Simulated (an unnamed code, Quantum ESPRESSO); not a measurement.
# Ballistic transmission: O₂ in line between two In chains, part 2 of 4

How well does the junction conduct in the ballistic limit? It is: O₂ in line between two In chains.

Quantum ESPRESSO 7.5; plane-wave DFT, PBE, GBRV ultrasoft pseudopotentials; cross-check by the unnamed code with PAW datasets.

So far. Step 2 (Ground state): The run needed 32 iterations to bring the estimated error under 1e-07 Ry; the largest force on any atom, held or free, is 2.65 eV/Å.

**3. The open system**

Level of this step: transmission by pwcond, lead and junction from one cell; plane-wave DFT, PBE, GBRV ultrasoft pseudopotentials (Quantum ESPRESSO).

prefixt takes both regions from one run: the lead from 0 to bdl, the scattering region from bdl to bds (units of alat). ikind = 1 puts the same lead on both sides. The program's T_tot counts both spins in a run without spin; the tables below give T per spin.

File cond.in:

```
&inputcond
  outdir = './out'
  prefixt = 'scf'
  tran_file = 'cond.dat'
  bdl = 0.7866666667
  bds = 4.2294933333
  ikind = 1
  ewind = 4.0
  epsproj = 1e-05
  nz1 = 7
  energy0 = 2.0
  denergy = -0.1
/
1
  0.00000000 0.00000000 1.00000000
41
```

Started as:

```sh
$ OMP_NUM_THREADS=1 mpirun -n 2 pwcond.x -in cond.in > cond.out
```

The log of the run:

```text
[banner, memory and clock lines left out]
Program PWCOND v.7.5 starts

          URL

     ./out/scf.save/

     IMPORTANT: XC functional enforced from input :
     Exchange-correlation= PBE
                           (   1   4   3   4   0   0   0)
     Any further DFT definition will be discarded
     Please, verify this is what you really want

     Check: negative core charge=   -0.000001

     negative rho (up, down):  6.320E-03 0.000E+00
     Reading collected, re-writing distributed wavefunctions

===== INPUT FILE containing all the regions =====

     GEOMETRY:

     lattice parameter (alat)  =      14.1729  a.u.
     the volume                =   12041.1713 (a.u.)^3
     the cross section         =     200.8724 (a.u.)^2
     l of the unit cell        =       4.2295 (alat)
     number of atoms/cell      =           12
     number of atomic types    =            2

     crystal axes: (cart. coord. in units of alat)
               a(1) = (  1.0000  0.0000  0.0000 )
               a(2) = (  0.0000  1.0000  0.0000 )
               a(3) = (  0.0000  0.0000  4.2295 )

   Cartesian axes

     site n.     atom                  positions (alat units)
          1        In     tau(  1)=(  0.5000  0.5000  4.2295  )
          2        In     tau(  2)=(  0.5000  0.5000  0.3933  )
          3        In     tau(  3)=(  0.5000  0.5000  0.7867  )
          4        In     tau(  4)=(  0.5000  0.5000  1.1800  )
          5        In     tau(  5)=(  0.5000  0.5000  1.5733  )
          6        O      tau(  6)=(  0.5000  0.5000  1.8314  )
          7        O      tau(  7)=(  0.5000  0.5000  2.0047  )
          8        In     tau(  8)=(  0.5000  0.5000  2.2628  )
          9        In     tau(  9)=(  0.5000  0.5000  2.6562  )
         10        In     tau( 10)=(  0.5000  0.5000  3.0495  )
         11        In     tau( 11)=(  0.5000  0.5000  3.4428  )
         12        In     tau( 12)=(  0.5000  0.5000  3.8362  )

     nr1s                      =           54
     nr2s                      =           54
     nr3s                      =          225
     nr1sx                     =           54
     nr2sx                     =           54
     nr3sx                     =          225
     nr1                       =           60
     nr2                       =           60
     nr3                       =          250
     nr1x                      =           60
     nr2x                      =           60
     nr3x                      =          250

 _______________________________
  Radii of nonlocal spheres:

     type       ibeta     ang. mom.          radius (alat units)
       In         1         0                    0.1706
       In         2         0                    0.1706
       In         3         1                    0.1706
       In         4         1                    0.1706
       In         5         2                    0.1706
       In         6         2                    0.1706
       O          1         0                    0.0884
       O          2         0                    0.0884
       O          3         1                    0.0884
       O          4         1                    0.0884
       O          5         2                    0.0884
----- General information -----

--- T calc. with identical leads (ikind=1) ---

     nrx                       =           54
     nry                       =           54
     nz1                       =            7

     energy0               =         2.0E+00
     denergy               =        -1.0E-01
     nenergy               =         41
     ecut2d                =         3.4E+01
     ewind                 =         4.0E+00
     epsproj               =         1.0E-05

     number of k_|| points=    1
                       cryst. coord.
        k(    1) = (   0.0000000   0.0000000), wk =   1.0000000
----- Information about left/right lead -----

     nocros                   =           18
     noins                    =           18
     norb                     =           54
     norbf                    =          188
     nrz                      =           42

      iorb      type   ibeta   ang. mom.   m       position (alat)
        1        1       1        0        1   taunew(   1)=(  0.5000  0.5000  0.0000)
        2        1       2        0        1   taunew(   2)=(  0.5000  0.5000  0.0000)
        3        1       3        1        1   taunew(   3)=(  0.5000  0.5000  0.0000)
        4        1       3        1        2   taunew(   4)=(  0.5000  0.5000  0.0000)
        5        1       3        1        3   taunew(   5)=(  0.5000  0.5000  0.0000)
        6        1       4        1        1   taunew(   6)=(  0.5000  0.5000  0.0000)
        7        1       4        1        2   taunew(   7)=(  0.5000  0.5000  0.0000)
        8        1       4        1        3   taunew(   8)=(  0.5000  0.5000  0.0000)
        9        1       5        2        1   taunew(   9)=(  0.5000  0.5000  0.0000)
       10        1       5        2        2   taunew(  10)=(  0.5000  0.5000  0.0000)
       11        1       5        2        3   taunew(  11)=(  0.5000  0.5000  0.0000)
       12        1       5        2        4   taunew(  12)=(  0.5000  0.5000  0.0000)
       13        1       5        2        5   taunew(  13)=(  0.5000  0.5000  0.0000)
       14        1       6        2        1   taunew(  14)=(  0.5000  0.5000  0.0000)
       15        1       6        2        2   taunew(  15)=(  0.5000  0.5000  0.0000)
       16        1       6        2        3   taunew(  16)=(  0.5000  0.5000  0.0000)
       17        1       6        2        4   taunew(  17)=(  0.5000  0.5000  0.0000)
       18        1       6        2        5   taunew(  18)=(  0.5000  0.5000  0.0000)
       19        1       1        0        1   taunew(  19)=(  0.5000  0.5000  0.3933)
       20        1       2        0        1   taunew(  20)=(  0.5000  0.5000  0.3933)
       21        1       3        1        1   taunew(  21)=(  0.5000  0.5000  0.3933)
       22        1       3        1        2   taunew(  22)=(  0.5000  0.5000  0.3933)
       23        1       3        1        3   taunew(  23)=(  0.5000  0.5000  0.3933)
       24        1       4        1        1   taunew(  24)=(  0.5000  0.5000  0.3933)
       25        1       4        1        2   taunew(  25)=(  0.5000  0.5000  0.3933)
       26        1       4        1        3   taunew(  26)=(  0.5000  0.5000  0.3933)
       27        1       5        2        1   taunew(  27)=(  0.5000  0.5000  0.3933)
       28        1       5        2        2   taunew(  28)=(  0.5000  0.5000  0.3933)
       29        1       5        2        3   taunew(  29)=(  0.5000  0.5000  0.3933)
[...]
165        1       5        2        5   taunew( 165)=(  0.5000  0.5000  3.0495)
      166        1       6        2        1   taunew( 166)=(  0.5000  0.5000  3.0495)
      167        1       6        2        2   taunew( 167)=(  0.5000  0.5000  3.0495)
      168        1       6        2        3   taunew( 168)=(  0.5000  0.5000  3.0495)
      169        1       6        2        4   taunew( 169)=(  0.5000  0.5000  3.0495)
      170        1       6        2        5   taunew( 170)=(  0.5000  0.5000  3.0495)
      171        1       1        0        1   taunew( 171)=(  0.5000  0.5000  3.4428)
      172        1       2        0        1   taunew( 172)=(  0.5000  0.5000  3.4428)
      173        1       3        1        1   taunew( 173)=(  0.5000  0.5000  3.4428)
      174        1       3        1        2   taunew( 174)=(  0.5000  0.5000  3.4428)
      175        1       3        1        3   taunew( 175)=(  0.5000  0.5000  3.4428)
      176        1       4        1        1   taunew( 176)=(  0.5000  0.5000  3.4428)
      177        1       4        1        2   taunew( 177)=(  0.5000  0.5000  3.4428)
      178        1       4        1        3   taunew( 178)=(  0.5000  0.5000  3.4428)
      179        1       5        2        1   taunew( 179)=(  0.5000  0.5000  3.4428)
      180        1       5        2        2   taunew( 180)=(  0.5000  0.5000  3.4428)
      181        1       5        2        3   taunew( 181)=(  0.5000  0.5000  3.4428)
      182        1       5        2        4   taunew( 182)=(  0.5000  0.5000  3.4428)
      183        1       5        2        5   taunew( 183)=(  0.5000  0.5000  3.4428)
      184        1       6        2        1   taunew( 184)=(  0.5000  0.5000  3.4428)
      185        1       6        2        2   taunew( 185)=(  0.5000  0.5000  3.4428)
      186        1       6        2        3   taunew( 186)=(  0.5000  0.5000  3.4428)
      187        1       6        2        4   taunew( 187)=(  0.5000  0.5000  3.4428)
      188        1       6        2        5   taunew( 188)=(  0.5000  0.5000  3.4428)
 ngper, shell number =          545          70
 ngper, n2d =          545         191
---  E-Ef =    2.0000000  k =    0.0000000   0.0000000
---  ie =          1  ik =          1
 Nchannels of the left tip =            3
 Right moving states:
   k1(2pi/a)   k2(2pi/a)   E-Ef (eV)
   0.3162015  -0.0000020   2.0000000
  -0.3162596   0.0000090   2.0000000
  -0.3162596   0.0000090   2.0000000
 Left moving states:
   k1(2pi/a)   k2(2pi/a)   E-Ef (eV)
  -0.3162015  -0.0000020   2.0000000
   0.3162596   0.0000090   2.0000000
   0.3162596   0.0000090   2.0000000

 to transmit
 Band j to band i transmissions and reflections:
    j         i     |T_ij|^2    |R_ij|^2

    1 -->     1     0.02825     0.97175
    1 -->     2     0.00000     0.00000
    1 -->     3     0.00000     0.00000
   Total T_j, R_j =    0.02825  0.97175

    2 -->     1     0.00000     0.00000
    2 -->     2     0.33128     0.64623
    2 -->     3     0.00000     0.02249
   Total T_j, R_j =    0.33128  0.66872

    3 -->     1     0.00000     0.00000
    3 -->     2     0.00000     0.02249
    3 -->     3     0.33128     0.64623
   Total T_j, R_j =    0.33128  0.66872

E-Ef(ev), T(x2 spins) =    2.0000000   1.3816195
---  E-Ef =    1.9000000  k =    0.0000000   0.0000000
---  ie =          2  ik =          1
 Nchannels of the left tip =            3
 Right moving states:
   k1(2pi/a)   k2(2pi/a)   E-Ef (eV)
   0.3083598  -0.0000021   1.9000000
  -0.3341377   0.0000089   1.9000000
  -0.3341377   0.0000089   1.9000000
 Left moving states:
   k1(2pi/a)   k2(2pi/a)   E-Ef (eV)
  -0.3083598  -0.0000021   1.9000000
   0.3341377   0.0000089   1.9000000
   0.3341377   0.0000089   1.9000000

 to transmit
 Band j to band i transmissions and reflections:
    j         i     |T_ij|^2    |R_ij|^2

    1 -->     1     0.07276     0.92724
    1 -->     2     0.00000     0.00000
    1 -->     3     0.00000     0.00000
   Total T_j, R_j =    0.07276  0.92724

    2 -->     1     0.00000     0.00000
    2 -->     2     0.31341     0.66709
    2 -->     3     0.00000     0.01950
   Total T_j, R_j =    0.31341  0.68659

    3 -->     1     0.00000     0.00000
    3 -->     2     0.00000     0.01950
    3 -->     3     0.31341     0.66709
   Total T_j, R_j =    0.31341  0.68659

E-Ef(ev), T(x2 spins) =    1.9000000   1.3991786
---  E-Ef =    1.8000000  k =    0.0000000   0.0000000
---  ie =          3  ik =          1
 Nchannels of the left tip =            3
 Right moving states:
   k1(2pi/a)   k2(2pi/a)   E-Ef (eV)
   0.3004781  -0.0000023   1.8000000
  -0.3522521   0.0000089   1.8000000
  -0.3522521   0.0000089   1.8000000
 Left moving states:
   k1(2pi/a)   k2(2pi/a)   E-Ef (eV)
  -0.3004781  -0.0000023   1.8000000
   0.3522521   0.0000089   1.8000000
   0.3522521   0.0000089   1.8000000

 to transmit
 Band j to band i transmissions and reflections:
    j         i     |T_ij|^2    |R_ij|^2

    1 -->     1     0.10312     0.89688
    1 -->     2     0.00000     0.00000
    1 -->     3     0.00000     0.00000
   Total T_j, R_j =    0.10312  0.89688

    2 -->     1     0.00000     0.00000
    2 -->     2     0.29377     0.65416
    2 -->     3     0.00000     0.05208
   Total T_j, R_j =    0.29377  0.70623

    3 -->     1     0.00000     0.00000
    3 -->     2     0.00000     0.05208
    3 -->     3     0.29377     0.65416
   Total T_j, R_j =    0.29377  0.70623

E-Ef(ev), T(x2 spins) =    1.8000000   1.3812937
[... further energies and points left out ...]
---  E-Ef =   -1.8000000  k =    0.0000000   0.0000000
---  ie =         39  ik =          1
 Nchannels of the left tip =            0
 Right moving states:
   k1(2pi/a)   k2(2pi/a)   E-Ef (eV)
 Left moving states:
   k1(2pi/a)   k2(2pi/a)   E-Ef (eV)

 to transmit
          E-Ef(ev), T =   -1.8000000   0.0000000
---  E-Ef =   -1.9000000  k =    0.0000000   0.0000000
---  ie =         40  ik =          1
 Nchannels of the left tip =            0
 Right moving states:
   k1(2pi/a)   k2(2pi/a)   E-Ef (eV)
 Left moving states:
   k1(2pi/a)   k2(2pi/a)   E-Ef (eV)

 to transmit
          E-Ef(ev), T =   -1.9000000   0.0000000
---  E-Ef =   -2.0000000  k =    0.0000000   0.0000000
---  ie =         41  ik =          1
 Nchannels of the left tip =            0
 Right moving states:
   k1(2pi/a)   k2(2pi/a)   E-Ef (eV)
 Left moving states:
   k1(2pi/a)   k2(2pi/a)   E-Ef (eV)

 to transmit
          E-Ef(ev), T =   -2.0000000   0.0000000
   T_tot     2.00000      0.13816E+01
   T_tot     1.90000      0.13992E+01
   T_tot     1.80000      0.13813E+01
   T_tot     1.70000      0.13404E+01
   T_tot     1.60000      0.12853E+01
   T_tot     1.50000      0.12217E+01
   T_tot     1.40000      0.11559E+01
   T_tot     1.30000      0.10956E+01
   T_tot     1.20000      0.10540E+01
   T_tot     1.10000      0.11078E+01
   T_tot     1.00000      0.80761E+00
   T_tot     0.90000      0.86097E+00
   T_tot     0.80000      0.86158E+00
   T_tot     0.70000      0.85167E+00
   T_tot     0.60000      0.83160E+00
   T_tot     0.50000      0.80691E+00
   T_tot     0.40000      0.79407E+00
   T_tot     0.30000      0.81902E+00
   T_tot     0.20000      0.92331E+00
   T_tot     0.10000      0.11609E+01
   T_tot    -0.00000      0.13679E+01
   T_tot    -0.10000      0.13666E+01
   T_tot    -0.20000      0.27658E+00
   T_tot    -0.30000      0.26438E+00
   T_tot    -0.40000      0.25058E+00
   T_tot    -0.50000      0.23501E+00
   T_tot    -0.60000      0.21744E+00
   T_tot    -0.70000      0.19757E+00
   T_tot    -0.80000      0.17496E+00
   T_tot    -0.90000      0.14895E+00
   T_tot    -1.00000      0.11856E+00
   T_tot    -1.10000      0.82299E-01
   T_tot    -1.20000      0.37780E-01
   T_tot    -1.30000      0.00000E+00
   T_tot    -1.40000      0.00000E+00
   T_tot    -1.50000      0.00000E+00
   T_tot    -1.60000      0.00000E+00
   T_tot    -1.70000      0.00000E+00
   T_tot    -1.80000      0.00000E+00
   T_tot    -1.90000      0.00000E+00
   T_tot    -2.00000      0.00000E+00

Note: The following floating-point exceptions are signalling: IEEE_UNDERFLOW_FLAG
Note: The following floating-point exceptions are signalling: IEEE_UNDERFLOW_FLAG
```

Read from the output:

| Property | Result |
| --- | --- |
| lead channels at the Fermi level, one spin | 3 |
| transmission at the Fermi level, one spin | 0.6840 |
| conductance | 0.6840 G₀ |

Per spin. The open channels by energy, zero at the Fermi level:

| energy (eV) | open channels |
| --- | --- |
| -1.500 | 0 |
| -1.000 | 1 |
| -0.500 | 1 |
| 0.000 | 3 |
| 0.500 | 3 |
| 1.000 | 3 |
| 1.500 | 3 |
| 2.000 | 3 |

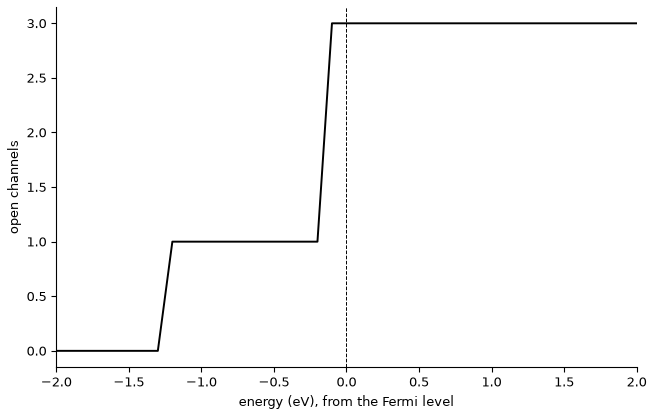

Open channels, plotted against energy.

Per spin. The transmission by energy, zero at the Fermi level:

| energy (eV) | transmission |
| --- | --- |
| -2.00 | 0 |
| -1.80 | 0 |
| -1.50 | 0 |
| -1.30 | 0 |
| -1.10 | 0.0411 |
| -0.80 | 0.0875 |
| -0.60 | 0.109 |
| -0.40 | 0.125 |
| -0.10 | 0.683 |
| 0.00 | 0.684 |
| 0.10 | 0.580 |
| 0.40 | 0.397 |
| 0.60 | 0.416 |
| 0.80 | 0.431 |
| 1.10 | 0.554 |
| 1.30 | 0.548 |
| 1.50 | 0.611 |
| 1.80 | 0.691 |
| 2.00 | 0.691 |

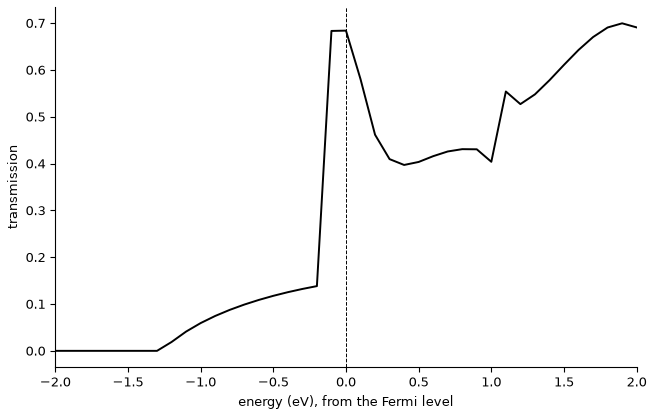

Transmission against energy.

At no point does T exceed the number of channels.

(Continued in part 3 of 4.)

[Logs are printed without paths, hosts, clocks, repeated set-up lines and the standing remarks that a program may print on its own settings, such as how far it seeks lower states.]

[Hosts, paths, dates, database ids (printed as entryN), source tags and the programs' standing remarks are cut or masked in the printed files.]

[Maps of the electrostatic potential energy from the unnamed code leave out the sawtooth potential of an applied field or a dipole correction, so their vacuum need not be flat; planar profiles and work functions include it.]
